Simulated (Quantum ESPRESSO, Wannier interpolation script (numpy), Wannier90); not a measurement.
# Berry curvature and Hall response of 2H CoCl2 monolayer, part 3 of 3

Aim: the intrinsic anomalous Hall and Nernst conductivities of 2H CoCl2 monolayer, and how far they are converged.

Quantum ESPRESSO and Wannier90; PBE, plane waves, spinors with spin–orbit coupling; Wannier interpolation.

So far. Step 3 (Relaxation): Over 10 geometries the lattice constant goes from 3.189 to 3.327 Å and the thickness between the outer atoms from 3.09 to 3.01 Å; the total force ends at 0.001 eV/Å. Step 4 (SCF on spinors): The run ends ferromagnetic, in the typed pattern.

### 10. Hall conductivity by postw90

Level of this step: PBE plane-wave DFT on spinors with spin-orbit coupling, PseudoDojo norm-conserving fully relativistic potentials; Wannier interpolation, rigid bands, intrinsic parts; majority spin along the axis (Wannier90).

postw90 sums the same curvature point by point at zero temperature, here on a coarse mesh as a check of size and sign.

Contents of w.win:

```
(the same file with)
berry = true
berry_task = ahc
berry_kmesh = 55 55 1
fermi_energy_min = -1.9864
fermi_energy_max = 0.0136
fermi_energy_step = 0.1
```

Started as:

```bash
> OMP_NUM_THREADS=1 mpirun -n 4 postw90.x w > ahc.out
```

The program printed:

```text
[excerpt: banners, tables of k-points and intermediate centres left out]
                                    SYSTEM
                                    ------
                              Lattice Vectors (Ang)
                    a_1     3.327254   0.000000   0.000000
                    a_2    -1.663627   2.881487   0.000000
                    a_3     0.000000   0.000000  15.950000
                   Unit Cell Volume:     152.91964  (Ang^3)
                        Reciprocal-Space Vectors (Ang^-1)
                    b_1     1.888400   1.090268  -0.000000
                    b_2     0.000000   2.180536   0.000000
                    b_3     0.000000  -0.000000   0.393930
 *----------------------------------------------------------------------------*
 |   Site       Fractional Coordinate          Cartesian Coordinate (Ang)     |
 +----------------------------------------------------------------------------+
 | co   1   0.00000   0.00000   0.50000   |    0.00000   0.00000   7.97500    |
 | cl   1   0.33333   0.66667   0.59432   |   -0.00000   1.92099   9.47947    |
 | cl   2   0.33333   0.66667   0.40568   |   -0.00000   1.92099   6.47053    |
 *----------------------------------------------------------------------------*
 *-------------------------------- POSTW90 -----------------------------------*
 |  Number of Wannier Functions               :                28             |
 |  Number of electrons per state             :                 1             |
 |  Scissor shift applied to conduction bands :             0.000             |
 |  Number of valence bands                   :       not defined             |
 |  Fermi energy     :      21 steps from   -1.986 to    0.014 eV             |
 |  Output verbosity (1=low, 5=high)          :                 1             |
[... cut ...]
 ==========     0.0000     0.0000   184.0630
 Fermi energy (ev):   -0.9864
  Points triggering refinement:    0( 0.00%)
 AHC (S/cm)       x          y          z
 ==========     0.0000     0.0000    98.6218
 Fermi energy (ev):   -0.8864
  Points triggering refinement:    0( 0.00%)
 AHC (S/cm)       x          y          z
 ==========     0.0000    -0.0000    35.5042
 Fermi energy (ev):   -0.7864
  Points triggering refinement:    0( 0.00%)
 AHC (S/cm)       x          y          z
 ==========    -0.0000    -0.0000    -5.6054
 Fermi energy (ev):   -0.6864
  Points triggering refinement:    0( 0.00%)
 AHC (S/cm)       x          y          z
 ==========    -0.0000    -0.0000    -7.4556
 Fermi energy (ev):   -0.5864
  Points triggering refinement:    0( 0.00%)
 AHC (S/cm)       x          y          z
 ==========     0.0000     0.0000    -0.0000
 Fermi energy (ev):   -0.4864
  Points triggering refinement:    0( 0.00%)
 AHC (S/cm)       x          y          z
 ==========     0.0000     0.0000    -0.0000
 Fermi energy (ev):   -0.3864
  Points triggering refinement:    0( 0.00%)
 AHC (S/cm)       x          y          z
 ==========     0.0000     0.0000   210.1044
 Fermi energy (ev):   -0.2864
  Points triggering refinement:    0( 0.00%)
 AHC (S/cm)       x          y          z
 ==========     0.0000     0.0000   122.9905
 Fermi energy (ev):   -0.1864
  Points triggering refinement:    0( 0.00%)
 AHC (S/cm)       x          y          z
 ==========    -0.0000    -0.0000    64.8286
 Fermi energy (ev):   -0.0864
  Points triggering refinement:    0( 0.00%)
 AHC (S/cm)       x          y          z
 ==========    -0.0000    -0.0000    59.4957
 Fermi energy (ev):    0.0136
  Points triggering refinement:    0( 0.00%)
 AHC (S/cm)       x          y          z
 ==========    -0.0000    -0.0000    48.6949
 *===========================================================================*
 *===========================================================================*
 All done: postw90 exiting
```

T = 0 K, mesh [55, 55, 1]. Table of anomalous Hall conductivity, xy by shift of the Fermi energy, zero at the Fermi energy typed for the model:

```tsv
shift of the Fermi energy (eV)	anomalous Hall conductivity, xy (e²/h)
-1.000	-0.146
-0.900	-0.182
-0.800	-0.322
-0.700	-0.49
-0.600	-0.302
-0.500	-0.174
-0.400	-0.092
-0.300	-0.035
-0.200	0.036
-0.100	0.758
0.000	0.406
0.100	0.146
0.200	-0.023
0.300	-0.031
0.400	0
0.500	0
0.600	0.865
0.700	0.506
0.800	0.267
0.900	0.245
1.000	0.201
```

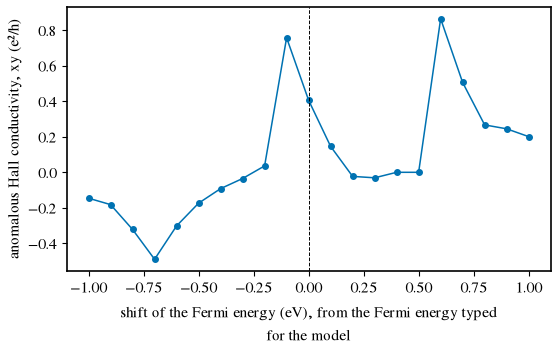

Anomalous Hall conductivity, xy, plotted against shift of the Fermi energy.

The scan is centred on the Fermi energy typed for the model. At zero temperature and on this coarse mesh it is a rough check: at zero shift it gives 0.406 against 0.469 from the script's dense sum.

### 11. Berry-phase sums

The Berry curvature peaks sharply where spin–orbit coupling splits states near the Fermi energy, so the sum is repeated on finer meshes, and a temperature smooths the occupation step.

A script takes Wannier90's subspace and gauge as they are, with no iterations of its own, and reads the exact spin matrices. Pairs of states closer than 0.02 eV are damped in the spin and orbital sums (the key broadening serves the optics alone). Meshes are rounded to multiples of the Wannier mesh, and the results are averaged over the point group, which imposes its zeros and equalities. The cell holds 15.9 Å along the normal, vacuum included. Logs give S/cm of that cell; tables and results give the sheet's conductance, and components with a current or field along the normal have no meaning. The axis is that of the majority spin, which the programs print as a positive magnetization.

Contents of berry.in:

```
seed = w
model = wannier90
reduce_mesh = true
fermi_energy = -0.98641
temperature = 300
threads = 4
electrons = 23
moments = 0.000 0.000 2.435  -0.000 0.000 0.221  0.000 -0.000 0.221
meshes = 55 55 1  120 120 1  180 180 1
outer_window = -17.76 20.57
frozen_window = -17.76 2.01
broadening = 0.05
plane = -0.5 -0.5 -0.0  1 0 0  0 1 0
plane_points = 61
node_window = 0.2
node_mesh = 14
filled_bands = 23
```

Started as:

```bash
> python berry.py berry.in
```

The program printed:

```text
Wannier interpolation of Berry-phase quantities

 bands 94, functions 28, k-points 25 (5 5 1), neighbours 8
 states in the outer window: 76 to 92; frozen: 26 to 26
 subspace: Omega_I = 20.5447 A^2 [...]; least singular value of the projections 4.57e-01; [...]; share on the trial orbitals 0.9838
 total spread 27.9667 A^2
   n      centre (A)                     spread (A^2)
   1    0.0000    0.0000    7.9750     1.8128
   2    0.0000    0.0000    7.9750     1.9310
   3    0.0000    0.0000    7.9750     0.5310
   4    0.0000    0.0000    7.9750     0.6018
   5    0.0000   -0.0030    7.9750     0.4829
   6    0.0000   -0.0030    7.9750     0.5743
[...]
sums are averaged over 12 operations of the point group (6 with time reversal)
 Fermi level of the model for 23 electrons at 300 K: -0.9826 eV (+4 meV from the typed one)
 model ready after 1 s

 anomalous Hall conductivity at the Fermi level (S/cm)
   mesh            T = 0: yz          zx          xy    |  T: yz          zx          xy       seconds   points summed
   55   55    1          0.0         0.0       120.1  |         0.0         0.0       114.5       1.0      3025
  120  120    1          0.0         0.0       104.5  |         0.0         0.0       115.1       0.9      2725
  180  180    1          0.0         0.0       102.5  |         0.0         0.0       113.9       1.9      5875
 mesh 55 55 1: spin Hall z:xy x:yz y:zx      42.6      -1.6      -3.6; orbital      31.9     -63.0       3.4; Nernst   0.000   0.000   0.742
 mesh 120 120 1: spin Hall z:xy x:yz y:zx      42.8      -1.6      -3.6; orbital      32.2     -63.0       3.1; Nernst   0.000   0.000   0.744
 mesh 180 180 1: spin Hall z:xy x:yz y:zx      42.4      -1.6      -3.6; orbital      31.7     -63.0       3.4; Nernst   0.000   0.000   0.744
 largest part removed by the averaging on the shifted mesh 55 55 1 (noise of model and mesh): ahc 0, shc 0, ohc 1

 at the Fermi level, T = 300 K: states below 23.000, density of states 4.401 /eV a cell
 anomalous Nernst conductivity yz zx xy (A/(m K)):     0.000     0.000     0.744
 plasma energies xx yy zz (eV):    0.899    0.899    0.000
 spin moment of the model (muB):    0.000    0.000    2.996
 orbital moment about the atoms (muB):   0.0000   0.0000   0.3595
 spin Hall conductivity ((hbar/e) S/cm); rows current, columns field
   x         0.0        0.0        0.0
             0.0        0.0       -1.6
             0.0        3.6        0.0
   y         0.0        0.0        1.6
             0.0        0.0        0.0
            -3.6        0.0        0.0
   z         0.0       42.4        0.0
           -42.4        0.0        0.0
             0.0        0.0        0.0
 orbital (atom-centred) Hall conductivity ((hbar/e) S/cm); rows current, columns field
   x         0.0        0.0        0.0
             0.0        0.0      -63.0
             0.0       -3.4        0.0
   y         0.0        0.0       63.0
             0.0        0.0        0.0
             3.4        0.0        0.0
   z         0.0       31.7        0.0
           -31.7        0.0        0.0
             0.0        0.0        0.0
[...]
curvature map on 61 x 61 points: largest |Omega| x y z (A^2)        0.0        0.0       98.0

 touching points of neighbouring bands within 0.2 eV: 0 found (0 s; the search isn't exhaustive)
    k (fractional)              lower band  E-EF (eV)  Chern number

 hybrid Wannier centres of the lowest 23 bands of the model
   normal  place   least direct gap (eV)   Chern number
   b3      0.0          0.021                  2

 done after 8 s
```

Run time: 8.1 s. Hardware: 4 threads; peak memory 0.19 GiB.

The model follows the run's bands within 1.5 eV of the Fermi energy to 3.7 meV r.m.s. and 20 meV at worst, inside the 50 and 400 meV that were set as limits.

On the meshes from coarse to fine the Hall conductance at 300 K reads 0.471, 0.474 and 0.469 e²/h. The last step changes it by about 1 %, so at the Fermi energy the sum has settled for this model.

On the meshes from coarse to fine the spin Hall component z:xy at 300 K reads 0.175, 0.176 and 0.175 (hbar/e) e²/h. The last step changes it by under 1 %, so at the Fermi energy the sum has settled for this model.

Hybrid Wannier centre against k along the second vector; 7 of 23 lines; values in fraction of the first vector:

```tsv
k along the second vector	1	2	3	4	5	6	7
0.0	0	0.001	0.001	0.002	0.235	0.264	0.287
0.1	0.001	0.002	0.245	0.26	0.285	0.309	0.31
0.2	0.001	0.002	0.257	0.266	0.283	0.297	0.306
0.3	0.001	0.002	0.0340	0.25	0.283	0.285	0.294
0.4	0.001	0.002	0.238	0.253	0.29	0.297	0.306
0.5	0	0.001	0.003	0.019	0.233	0.289	0.293
0.6	0.001	0.00300	0.0430	0.238	0.288	0.29	0.297
0.7	0.001	0.002	0.0870	0.249	0.272	0.285	0.295
0.8	0.001	0.002	0.164	0.254	0.255	0.282	0.297
0.9	0.001	0.002	0.244	0.255	0.284	0.285	0.309
1.0	0	0.001	0.001	0.002	0.235	0.264	0.287
```

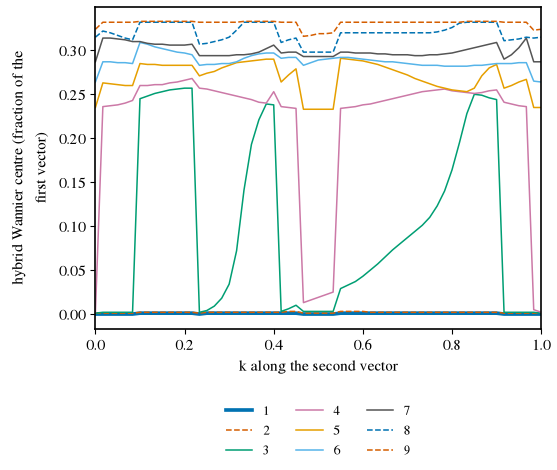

Hybrid Wannier centre, plotted against k along the second vector.

The lowest 23 bands of the model come within 21 meV of the next, too close against the model's miss for its index to be trusted.

T = 300 K, mesh [180, 180, 1]. The anomalous Hall conductivity, xy by shift of the Fermi energy, zero at the neutral filling:

```tsv
shift of the Fermi energy (eV)	anomalous Hall conductivity, xy (e²/h)
-1.4	-1.13
-1.2	-0.407
-1.0	-0.142
-0.8	-0.345
-0.6	-0.252
-0.4	-0.094
-0.2	0.089
0.0	0.469
0.2	-0.009
0.4	0
0.6	0.625
0.8	0.273
1.0	0.401
1.2	0.0370
1.4	0
```

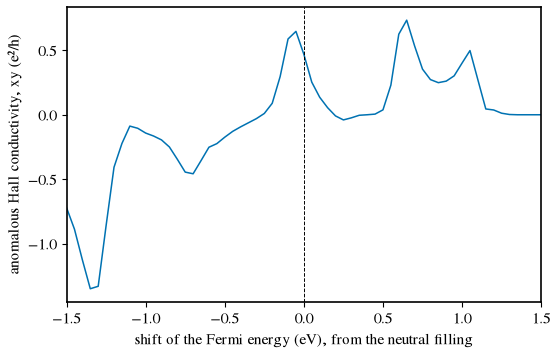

Anomalous Hall conductivity, xy against shift of the Fermi energy.

T = 300 K, mesh [180, 180, 1]. Spin Hall conductivity, z:xy against shift of the Fermi energy, zero at the neutral filling:

```tsv
shift of the Fermi energy (eV)	spin Hall conductivity, z:xy ((hbar/e) e²/h)
-1.50	0.357
-1.25	0.459
-1.00	-0.057
-0.75	-0.22
-0.50	-0.088
-0.25	0.003
0.00	0.175
0.25	-0.034
0.50	0.016
0.75	0.171
1.00	0.192
1.25	0.003
1.50	-0.002
```

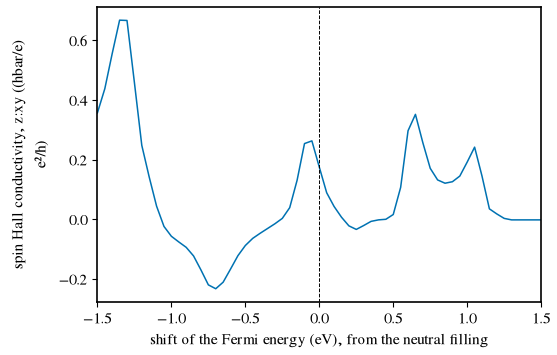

Spin Hall conductivity, z:xy, plotted against shift of the Fermi energy.

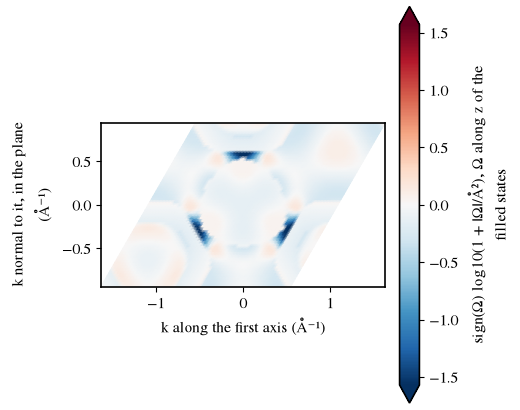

Sign(Ω) log10(1 + |Ω|/Å²), Ω along z of the filled states over k along [1.0, 0.0, 0.0] and k along [0.0, 1.0, 0.0].

### 12. By hand

The log gives 113.9 S/cm for a cell 15.95 Å high. A sheet's conductance is that value times the height: 113.9 S/cm × 15.95×10⁻⁸ cm = 1.817×10⁻⁵ S. One quantum is e²/h = 3.874×10⁻⁵ S, so the sheet carries 0.469 e²/h, whatever the vacuum.

### 13. Results

```json
{
  "state": "ferromagnetic",
  "anomalous Hall conductivity at 300 K, σ_xy": "0.469 e²/h",
  "anomalous Nernst conductivity at 300 K": "1.2 nA/K, in doubt",
  "spin Hall conductivity z:xy (spin:current,field) at 300 K": "0.175 (hbar/e) e²/h",
  "Wannier functions": "28, miss along the path 3.7 meV r.m.s. near the Fermi energy"
}
```

What this shows: At 300 K the intrinsic Hall conductivity of the sheet is 0.469 e²/h. The spin Hall conductivity z:xy is 0.175 (hbar/e) e²/h. Within ±1.0 eV this spin Hall component is largest in size, about 0.35, with the Fermi energy shifted by 0.65 eV, and it changes sign in that range; away from zero shift the mesh wasn't checked. In doubt: the Nernst value (not checked against a second model). A shift of the Fermi energy by ±0.1 eV moves the largest component between 0.136 and 0.647 e²/h, so doping, disorder or another functional can change it much. The curvature on the map reaches about 98 Å². In the results only the spin Hall component with the spin along the moments is given; where spin–orbit splittings are small, it also hangs on the damping of close pairs (0.02 eV here). Only the intrinsic part is computed; wherever there are carriers, scattering adds side-jump and skew parts of either sign. The typed magnetic state was kept; it was not shown to be the lowest, and a real sample may order otherwise. Without a Hubbard U, semilocal functionals describe the d shells of such compounds poorly.

[Logs and program files are shortened in this print: banners, set-up blocks, solver, clock and traceback lines can be left out without a mark of their own.]

[Logs are printed without paths, hosts, clocks, repeated set-up lines and the standing remarks that a program may print on its own settings, such as how far it seeks lower states.]

[Hosts, paths, dates, database ids (printed as entryN), source tags and the programs' standing remarks are cut or masked in the printed files.]

[Where a cell is said to come from a database of computed structures, the database is the Materials Project.]

[Lattice constants of own cells that a recipe calls measured were typed without a cited source.]

[This study's Quantum ESPRESSO runs used version 7.5.]
